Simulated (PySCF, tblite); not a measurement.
# C₆H₉GeNO: geometry, infrared bands and NMR shifts

What infrared bands and NMR shifts should C₆H₉GeNO (`C=C=C=C([CH2][GeH3])C(N)=O`) show?

Computed with tblite 0.8.0 and PySCF 2.14.0, with density-fitted response routines of our own, on a single molecule in the gas phase. Atoms are numbered from 0 throughout.

## Step 1: Starting geometry

18 atoms, charge 0, multiplicity 1; geometry from: force field or distance geometry start.

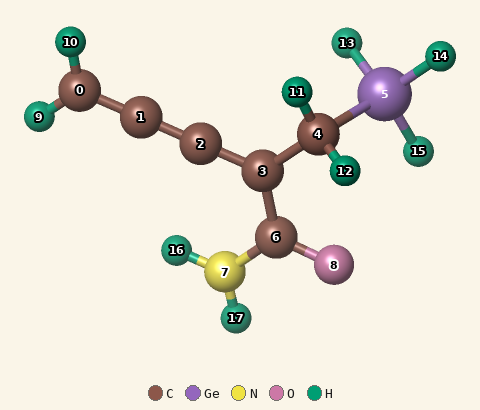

The starting geometry (carbon brown, germanium purple, nitrogen yellow, oxygen pink, hydrogen teal), atoms numbered.

## Step 2: Relaxing the molecule with GFN2-xTB

What the job is given:

```
{"job": {"kind": "relax", "xc": "GFN2-xTB", "basis": "xTB"}, "charge": 0, "multiplicity": 1}
C      2.874000    -1.995700    -1.270500
C      1.910700    -1.242300    -0.792300
C      0.990200    -0.515700    -0.300100
C      0.024000     0.244200     0.177300
C     -1.057000    -0.409200     1.018900
Ge    -2.740400    -0.438400     0.018800
C      0.040200     1.708000    -0.027300
N      1.030800     2.337900    -0.846000
O     -0.827000     2.418800     0.538500
H      3.663300    -1.544500    -1.834500
H      2.848600    -3.063300    -1.107000
H     -0.797300    -1.459600     1.274300
H     -1.199900     0.154600     1.969700
H     -2.532200    -1.229000    -1.299500
H     -3.827600    -1.120200     0.882700
H     -3.183000     1.011100    -0.295000
H      1.759800     1.785400    -1.343800
H      1.014000     3.364200    -0.975700
```

Launch:

```console
$ OMP_NUM_THREADS=1 python probes_run.py task.json out
```

The driver reads the jobs from task.json and runs them one after another.

What it wrote:

```text
step      E/eV     max force
  0    -713.73744    2.749
  1    -713.88757    2.735
  2    -713.99768    1.596
  3    -714.04111    1.779
  4    -714.08436    0.663
  5    -714.11874    0.703
  6    -714.13834    0.607
  7    -714.15813    0.302
  8    -714.16863    0.277
  9    -714.17879    0.296
 10    -714.18615    0.233
 11    -714.19215    0.198
 12    -714.19673    0.173
 13    -714.20093    0.244
 14    -714.20506    0.261
 15    -714.20864    0.175
 16    -714.21099    0.112
 17    -714.21252    0.107
 18    -714.21361    0.110
 19    -714.21472    0.110
 20    -714.21629    0.159
 21    -714.21850    0.183
 22    -714.22105    0.155
 23    -714.22347    0.117
 24    -714.22578    0.137
 25    -714.22841    0.156
 26    -714.23120    0.170
 27    -714.23344    0.144
 28    -714.23482    0.079
 29    -714.23575    0.086
 30    -714.23672    0.083
 31    -714.23791    0.110
 32    -714.23926    0.107
 33    -714.24054    0.085
 34    -714.24155    0.104
 35    -714.24229    0.082
 36    -714.24293    0.073
 37    -714.24367    0.088
 38    -714.24466    0.092
 39    -714.24576    0.098
 40    -714.24650    0.064
 41    -714.24703    0.068
 42    -714.24751    0.081
 43    -714.24815    0.091
 44    -714.24900    0.096
 45    -714.25002    0.089
 46    -714.25099    0.083
 47    -714.25186    0.072
 48    -714.25271    0.098
 49    -714.25382    0.097
 50    -714.25521    0.119
 51    -714.25670    0.103
 52    -714.25814    0.127
 53    -714.25977    0.122
 54    -714.26109    0.234
 55    -714.26371    0.165
 56    -714.26837    0.196
 57    -714.27391    0.239
 58    -714.27726    0.180
 59    -714.26773    1.044
 60    -714.28212    0.109
 61    -714.28403    0.106
 62    -714.29003    0.475
 63    -714.29385    0.148
 64    -714.29803    0.141
 65    -714.30307    0.191
 66    -714.30560    0.144
 67    -714.30822    0.151
 68    -714.31267    0.140
 69    -714.31529    0.108
 70    -714.31703    0.113
 71    -714.31918    0.121
 72    -714.32263    0.119
 73    -714.32610    0.120
 74    -714.32863    0.093
 75    -714.33025    0.127
 76    -714.33149    0.095
 77    -714.33283    0.076
 78    -714.33440    0.069
 79    -714.33579    0.102
 80    -714.33707    0.094
 81    -714.33831    0.078
 82    -714.33965    0.092
 83    -714.34108    0.119
 84    -714.34273    0.111
 85    -714.34443    0.087
 86    -714.34613    0.105
 87    -714.34823    0.128
 88    -714.35103    0.151
 89    -714.35412    0.150
 90    -714.35669    0.097
 91    -714.35845    0.114
 92    -714.35997    0.119
 93    -714.36198    0.116
 94    -714.36585    0.129
 95    -714.36791    0.119
 96    -714.36817    0.203
 97    -714.36959    0.061
 98    -714.37008    0.060
 99    -714.37147    0.062
100    -714.37199    0.068
101    -714.37279    0.082
102    -714.37334    0.084
103    -714.37395    0.081
104    -714.37444    0.087
105    -714.37490    0.076
106    -714.37536    0.056
107    -714.37574    0.039
108    -714.37602    0.037
109    -714.37622    0.039
110    -714.37645    0.030
111    -714.37662    0.036
112    -714.37678    0.031
113    -714.37692    0.028
114    -714.37702    0.019
115    -714.37709    0.017
116    -714.37719    0.023
117    -714.37732    0.033
118    -714.37747    0.034
119    -714.37760    0.036
120    -714.37769    0.029
121    -714.37776    0.033
122    -714.37786    0.028
123    -714.37796    0.024
124    -714.37805    0.018
125    -714.37812    0.017
126    -714.37821    0.024
127    -714.37832    0.030
128    -714.37843    0.033
129    -714.37857    0.025
130    -714.37873    0.029
131    -714.37894    0.035
132    -714.37918    0.048
133    -714.37940    0.043
134    -714.37959    0.030
135    -714.37977    0.032
136    -714.37996    0.033
137    -714.38013    0.033
138    -714.38024    0.030
139    -714.38033    0.030
140    -714.38045    0.029
141    -714.38063    0.033
142    -714.38087    0.036
143    -714.38114    0.034
144    -714.38134    0.030
145    -714.38146    0.029
146    -714.38157    0.022
147    -714.38171    0.031
148    -714.38187    0.030
149    -714.38202    0.026
150    -714.38212    0.022
151    -714.38217    0.014
152    -714.38220    0.011
153    -714.38223    0.008
```

The steps of the relaxation: (not every step is listed)

| step | energy from step 0 (eV) | largest force (eV/Å) |
| --- | --- | --- |
| 0 | 0.0000 | 2.7485 |
| 1 | -0.1501 | 2.7348 |
| 2 | -0.2602 | 1.5963 |
| 3 | -0.3037 | 1.7785 |
| 4 | -0.3469 | 0.6626 |
| 5 | -0.3813 | 0.7030 |
| 6 | -0.4009 | 0.6070 |
| 7 | -0.4207 | 0.3017 |
| 8 | -0.4312 | 0.2766 |
| 22 | -0.4836 | 0.1550 |
| 36 | -0.5055 | 0.0728 |
| 50 | -0.5178 | 0.1193 |
| 64 | -0.5606 | 0.1411 |
| 78 | -0.5970 | 0.0688 |
| 92 | -0.6225 | 0.1187 |
| 106 | -0.6379 | 0.0560 |
| 120 | -0.6403 | 0.0292 |
| 134 | -0.6422 | 0.0297 |
| 148 | -0.6444 | 0.0299 |
| 149 | -0.6446 | 0.0257 |
| 150 | -0.6447 | 0.0218 |
| 151 | -0.6447 | 0.0139 |
| 152 | -0.6448 | 0.0114 |
| 153 | -0.6448 | 0.0085 |

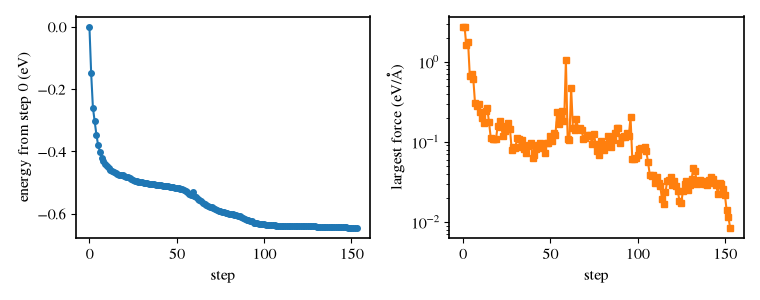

Energy and force, step by step.

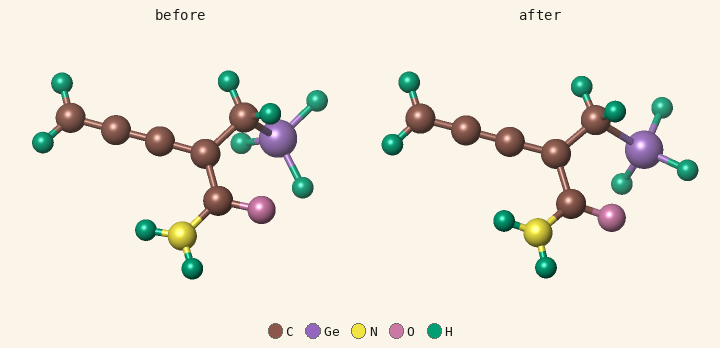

Before and after, at one scale.

Distances of close pairs at the start and the end, largest changes first:

| bond | before (Å) | after (Å) | change (Å) |
| --- | --- | --- | --- |
| C6–N7 | 1.431 | 1.348 | -0.083 |
| Ge5–H15 | 1.548 | 1.486 | -0.062 |
| Ge5–H13 | 1.551 | 1.493 | -0.058 |
| C4–Ge5 | 1.958 | 2.000 | +0.042 |
| N7–H16 | 1.041 | 1.005 | -0.036 |
| C3–C4 | 1.518 | 1.482 | -0.036 |
| C6–O8 | 1.256 | 1.221 | -0.035 |
| Ge5–H14 | 1.547 | 1.518 | -0.029 |

The final coordinates are the input of the step that follows.

## Step 3: Vibrational analysis with GFN2-xTB

What the job is given:

```
{"job": {"kind": "ir", "xc": "GFN2-xTB", "basis": "xTB"}, "charge": 0, "multiplicity": 1}
C      3.147374    -1.954526    -1.131391
C      2.109255    -1.268015    -0.721735
C      1.118935    -0.603848    -0.327089
C      0.061870     0.081616     0.075837
C     -1.020729    -0.480236     0.917403
Ge    -2.832029    -0.006145     0.213655
C     -0.151008     1.479275    -0.360318
N      0.922497     2.120136    -0.865357
O     -1.243043     2.014994    -0.256892
H      3.891587    -1.520632    -1.779885
H      3.292578    -2.981005    -0.836673
H     -0.908245    -1.559825     1.013317
H     -0.957689    -0.046643     1.919457
H     -2.866101     0.086780    -1.275919
H     -3.696037    -1.205468     0.561185
H     -3.484006     1.161045     0.862705
H      1.793365     1.635185    -0.995111
H      0.812667     3.053632    -1.224789
```

What it wrote:

```text
mode    cm-1     km/mol
  1      44.1      1.53
  2      65.5      6.81
  3      77.9      1.06
  4     140.8     15.02
  5     164.9     14.69
  6     236.6     12.05
  7     244.5      0.44
  8     258.8      0.75
  9     311.6      2.24
 10     354.7    239.97
 11     371.1      2.52
 12     458.8      2.46
 13     465.8     43.07
 14     484.4     19.87
 15     493.0      3.55
 16     500.0     51.88
 17     555.7     10.34
 18     563.5      6.49
 19     628.3     67.00
 20     693.2     44.00
 21     724.7     75.55
 22     761.9    104.73
 23     774.9    370.03
 24     819.4     33.80
 25     855.3    235.72
 26     903.2    121.09
 27     967.7      2.26
 28     996.8      6.83
 29    1044.2      6.15
 30    1124.9     52.72
 31    1181.4     47.14
 32    1201.0     58.07
 33    1306.6    215.72
 34    1388.0      7.58
 35    1431.8      2.23
 36    1438.8    166.49
 37    1689.3    273.37
 38    1701.1    353.26
 39    1886.3    397.91
 40    2038.4    327.27
 41    2114.1    396.20
 42    2167.3     49.26
 43    2925.7     34.64
 44    2988.1     27.23
 45    3077.1     13.54
 46    3090.8     14.66
 47    3462.9     13.82
 48    3535.7     11.26
```

The strongest bands and the atoms that carry them (share of the mass-weighted mode):

| cm⁻¹ | km/mol | atoms |
| --- | --- | --- |
| 355 | 240.0 | H16 54 %, H17 26 %, N7 17 % |
| 775 | 370.0 | H13 40 %, H15 29 %, H14 15 % |
| 855 | 235.7 | H13 38 %, H14 29 %, H15 29 % |
| 1689 | 273.4 | C3 22 %, C6 22 %, C2 16 %, C0 14 % |
| 1701 | 353.3 | C6 42 %, O8 22 % |
| 1886 | 397.9 | H14 93 % |
| 2038 | 327.3 | H13 76 %, H15 17 % |
| 2114 | 396.2 | H15 79 %, H13 19 % |

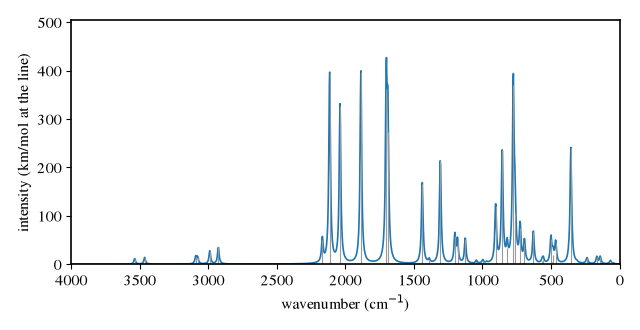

The infrared spectrum from these modes, unscaled. Lines are broadened to a width of 14 cm⁻¹ (Lorentzian).

## Step 4: Shielding tensors: PBE0/pcSseg-1

The job, as its differences from that of step 3:

```diff
@@ -1,2 +1,2 @@
-{"job": {"kind": "ir", "xc": "GFN2-xTB", "basis": "xTB"}, "charge": 0, "multiplicity": 1}
+{"job": {"kind": "nmr", "xc": "PBE0", "basis": "pcSseg-1"}, "charge": 0, "multiplicity": 1}
 C      3.147374    -1.954526    -1.131391
```

With the program's defaults for keys left out, this is: GIAO PBE0/pcSseg-1 NMR shielding, non-relativistic, gas phase.

What it wrote:

```text
coarse grid: 71048 points
cycle   1  E = -2439.8323753767  dE =  8.525e-01  |g| = 1.165e+00  |ddm| = 4.400e+00
cycle   2  E = -2439.3516271929  dE =  4.807e-01  |g| = 1.909e+00  |ddm| = 3.042e+00
cycle   3  E = -2439.9645138275  dE = -6.129e-01  |g| = 4.813e-01  |ddm| = 2.621e+00
cycle   4  E = -2440.0056732864  dE = -4.116e-02  |g| = 9.347e-02  |ddm| = 4.819e-01
cycle   5  E = -2440.0067028250  dE = -1.030e-03  |g| = 3.886e-02  |ddm| = 9.983e-02
cycle   6  E = -2440.0070395322  dE = -3.367e-04  |g| = 1.122e-02  |ddm| = 3.881e-02
cycle   7  E = -2440.0070637845  dE = -2.425e-05  |g| = 4.727e-03  |ddm| = 1.254e-02
cycle   8  E = -2440.0070695044  dE = -5.720e-06  |g| = 1.548e-03  |ddm| = 5.677e-03
final grid: 150840 points
cycle   9  E = -2440.0070866095  dE =  2.182e-06  |g| = 3.253e-03  |ddm| = 6.113e-03
cycle  10  E = -2440.0070745007  dE =  1.211e-05  |g| = 7.338e-03  |ddm| = 1.014e-02
cycle  11  E = -2440.0070893993  dE = -1.490e-05  |g| = 4.306e-04  |ddm| = 7.189e-03
cycle  12  E = -2440.0070894355  dE = -3.617e-08  |g| = 5.340e-05  |ddm| = 3.610e-04
cycle  13  E = -2440.0070894361  dE = -6.430e-10  |g| = 1.521e-05  |ddm| = 6.020e-05
converged SCF energy = -2440.0070894361

GIAO shielding tensors (ppm)
atom      isotropic    diamagn.    paramagn.     s11        s22        s33       span
  0 C       85.840     266.410    -180.571     15.227     70.395    171.897    156.670
  1 C        7.137     259.806    -252.669    -30.813     14.188     38.035     68.848
  2 C       12.447     247.410    -234.962     -7.829     12.372     32.799     40.628
  3 C       57.775     266.157    -208.383     -4.857     35.384    142.797    147.654
  4 C      164.409     246.083     -81.674    144.024    163.862    185.340     41.317
  5 Ge    1547.401    2752.834   -1205.433   1468.185   1500.721   1673.297    205.112
  6 C       17.296     246.434    -229.138    -70.066     24.658     97.295    167.361
  7 N      154.686     323.990    -169.304     66.644    167.142    230.271    163.627
  8 O      -63.899     403.231    -467.130   -326.895   -187.612    322.808    649.703
  9 H       26.109      30.477      -4.367     24.162     25.036     29.130      4.968
 10 H       26.091      30.641      -4.550     24.119     25.100     29.054      4.935
 11 H       29.683      31.064      -1.382     24.274     29.360     35.413     11.139
 12 H       29.410      29.322       0.088     24.508     27.973     35.750     11.242
 13 H       27.925      28.881      -0.956     21.384     24.269     38.123     16.739
 14 H       27.914      27.995      -0.080     20.674     22.961     40.109     19.435
 15 H       27.267      28.789      -1.522     20.293     22.914     38.594     18.301
 16 H       26.050      33.831      -7.782     19.257     27.025     31.866     12.610
 17 H       26.976      29.919      -2.943     22.642     23.294     34.991     12.348
```

It took 65 s on 1 thread of Arm Neoverse V2, shared host; peak memory 1.1 GiB.

The references, computed at this level on geometries of the same kind, shield at (ppm): ¹H TMS 31.72, ¹³C TMS 186.9, ¹⁵N NH3 267.7, ¹⁷O H2O 336.1, ⁷³Ge GeMe4 1331. Their shielding less the atom's gives the shift. The references are single molecules in the gas phase, so shifts against H2O, NH3, PH3, H3PO4 or CFCl3 are not on the usual liquid scales and can be off by tens of ppm. Atoms listed in one row are averaged.

| atoms | environment | σ (ppm) | δ (ppm) |
| --- | --- | --- | --- |
| C1 | inner carbon of a cumulene | 7.1 | 179.8 |
| C2 | inner carbon of a cumulene | 12.4 | 174.5 |
| C6 | amide carbonyl carbon | 17.3 | 169.6 |
| C3 | terminal carbon of a cumulated C=C=C unit | 57.8 | 129.2 |
| C0 | terminal carbon of a cumulated C=C=C unit | 85.8 | 101.1 |
| C4 | allylic sp3 CH2 bonded to Ge | 164.4 | 22.5 |
| H16 | hydrogen on an amide-type nitrogen | 26.05 | 5.67 |
| H9, H10 | hydrogen on a terminal carbon of a cumulated C=C=C unit | 26.10 | 5.62 |
| H17 | hydrogen on an amide-type nitrogen | 26.98 | 4.74 |
| H13, H14, H15 | hydrogen on a germanium bonded to C | 27.70 | 4.01 |
| H11, H12 | hydrogen on an allylic sp3 CH2 bonded to Ge | 29.55 | 2.17 |
| Ge5 | germanium bonded to C, 3 H | 1547 | -216 |
| N7 | amide-type nitrogen | 154.7 | 113.0 |
| O8 | amide-type carbonyl oxygen | -63.9 | 400.0 |

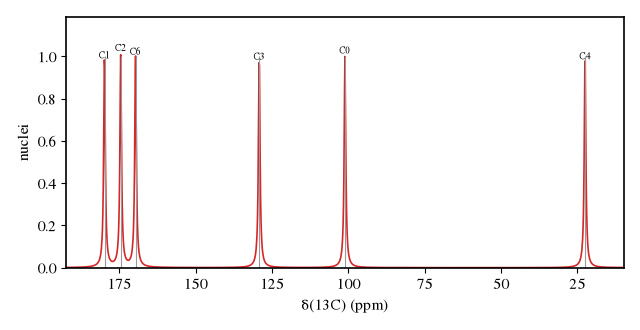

¹³C lines at the computed shifts, without couplings. Lines are broadened to a width of 0.63 ppm (Lorentzian).

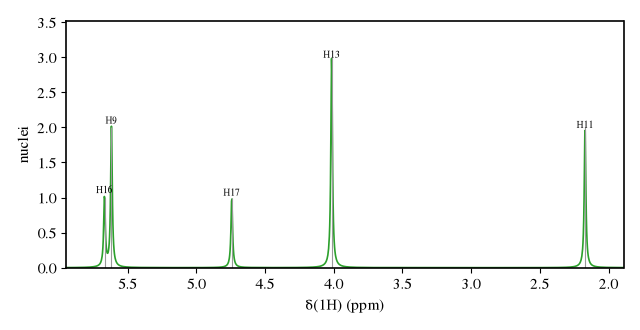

¹H lines at the computed shifts, without couplings. Lines are broadened to a width of 0.01 ppm (Lorentzian).

The run also stored atomic charges by several schemes (e):

| atoms | Mulliken | IAO | Hirshfeld | ESP fit |
| --- | --- | --- | --- | --- |
| C0 | -0.17 | -0.33 | -0.08 | -0.56 |
| C1 | -0.18 | -0.02 | -0.03 | 0.24 |
| C2 | 0.28 | -0.06 | -0.04 | -0.34 |
| C3 | -0.53 | -0.04 | 0.00 | 0.11 |
| C4 | -0.35 | -0.49 | -0.15 | -0.30 |
| Ge5 | 0.28 | 0.52 | 0.28 | 0.34 |
| C6 | 0.58 | 0.43 | 0.17 | 0.70 |
| N7 | -0.40 | -0.49 | -0.17 | -0.94 |
| O8 | -0.45 | -0.49 | -0.24 | -0.52 |

ESP fit charges:

C0 -0.56; C1 0.24; C2 -0.34; C3 0.11; C4 -0.30; Ge5 0.34; C6 0.70; N7 -0.94; O8 -0.52; H9 0.23; H10 0.24; H11 0.14; H12 0.11; H13 -0.07; H14 -0.15; H15 -0.06; H16 0.41; H17 0.43

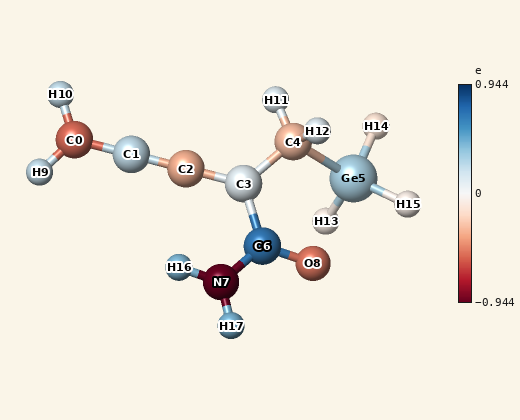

ESP fit charges, as colours on the atoms.

Mayer bond orders: C0–C1 2.04, C1–C2 1.65, C2–C3 1.47, C3–C4 1.09, C4–Ge5 0.87, C3–C6 0.99, C6–N7 1.26, C6–O8 1.79.

The fields below are evaluated on a grid from the run's orbitals.

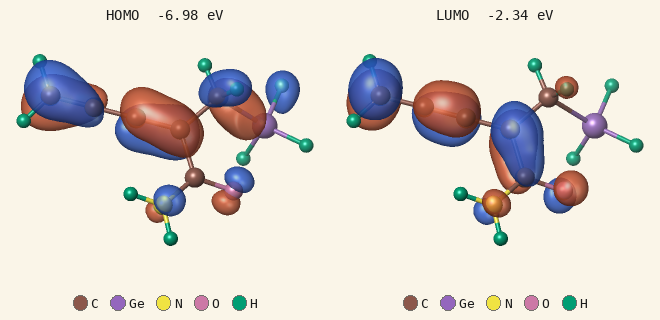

Frontier orbitals at PBE0/pcSseg-1; each surface holds 70 % of the orbital's density, blue and red mark the sign.

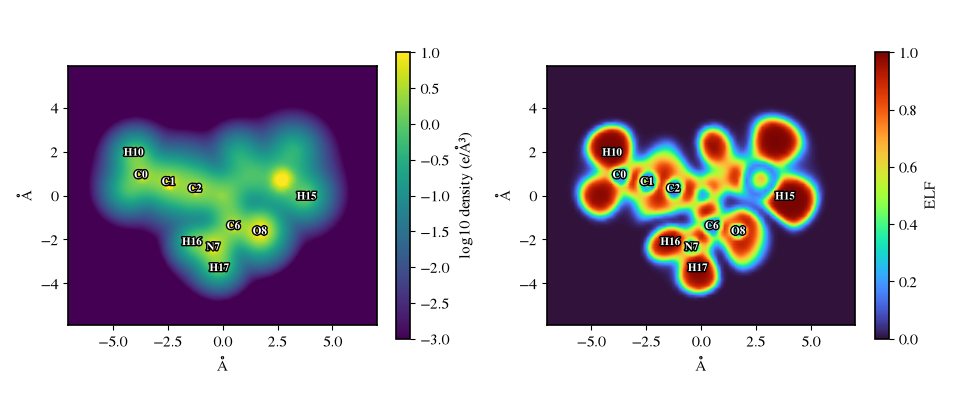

Density (left) and ELF (right) in a plane through or near 10 of the atoms.

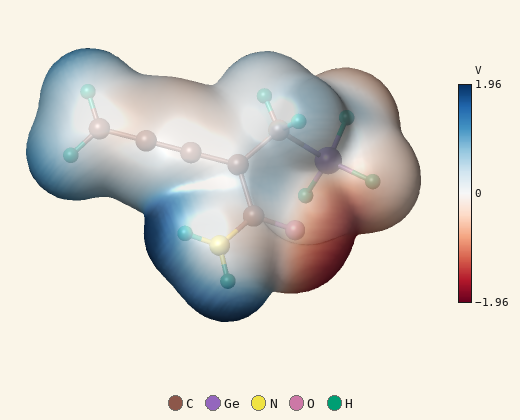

Electrostatic potential on the surface of density 0.002 e/bohr³; red is low, blue high. It runs from -1.60 V near O8 to 1.96 V near H17.

## Step 5: Summary of results

```
                                                              quantity                                        value
                             strongest single infrared mode (GFN2-xTB)                        1886 cm⁻¹, 398 km/mol
                                          zero-point energy (GFN2-xTB)                                78.2 kcal/mol
                                ¹³C shifts against TMS (PBE0/pcSseg-1)  179.8, 174.5, 169.6, 129.2, 101.1, 22.5 ppm
¹H shifts against TMS (PBE0/pcSseg-1, means over atoms taken as alike)             5.67, 5.62, 4.74, 4.01, 2.17 ppm
                             ⁷³Ge shifts against GeMe4 (PBE0/pcSseg-1)                                     -216 ppm
                                ¹⁵N shifts against NH3 (PBE0/pcSseg-1)                                    113.0 ppm
                                ¹⁷O shifts against H2O (PBE0/pcSseg-1)                                    400.0 ppm
                                 surface potential, least and greatest                           -1.60 V and 1.96 V
```

Over 153 steps the energy fell by 0.645 eV; of the close pairs, C6–N7 changed most, 1.431 to 1.348 Å. All 48 modes are real, so the xTB geometry is a minimum. The strongest single mode, at 1886 cm⁻¹, moves mainly H14. GFN2-xTB is a fitted tight-binding method: band positions and strengths are rough. Its intensities can rank the bands wrongly. At PBE0/pcSseg-1: Shielding is most anisotropic at O8 (span 650 ppm, paramagnetic term -467 ppm). At PBE0/pcSseg-1, counted by nearest atom on the grid, the HOMO lies on C0, C3 about 20 % each; C2 16 %, the LUMO on C0, C3 about 20 % each; C2 15 %. Spin-orbit coupling is left out, which matters for shieldings and couplings at and beside the heavy atoms.
